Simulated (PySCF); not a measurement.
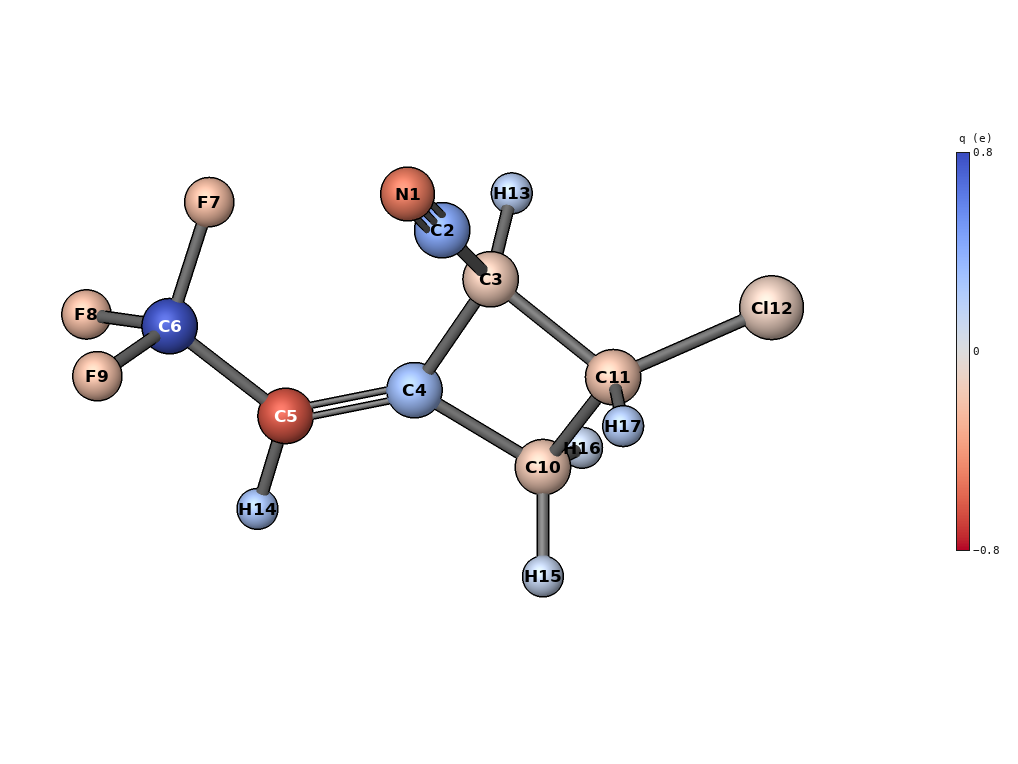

Atoms are coloured by their ESP-fitted charges. Computed geometry: PBE0-D3(BJ)/def2-SVP optimisation. No frequency run is at hand to confirm it as a minimum. Method: PBE0/pcSseg-1 in chloroform (IEF-PCM) (PySCF 2.14.0).

**Which atom carries the highest charge (most positive or least negative)?**

C6 (0.76 e).

**And the lowest?**

C5 (−0.62 e).

List the ESP-fitted charges.

```tsv
atom	value (e)
N1	−0.51
C2	0.42
C3	−0.15
C4	0.30
C5	−0.62
C6	0.76
F7	−0.23
F8	−0.22
F9	−0.21
C10	−0.17
C11	−0.19
Cl12	−0.12
H13	0.18
H14	0.26
H15	0.14
H16	0.13
H17	0.22
```

Cost: the PBE0/pcSseg-1 NMR shielding run behind this (17 atoms in its input) took 1.7 min (wall time) on one thread of Arm Neoverse N1, with a peak memory of 1.2 GiB. The host was shared, so the time is rough.
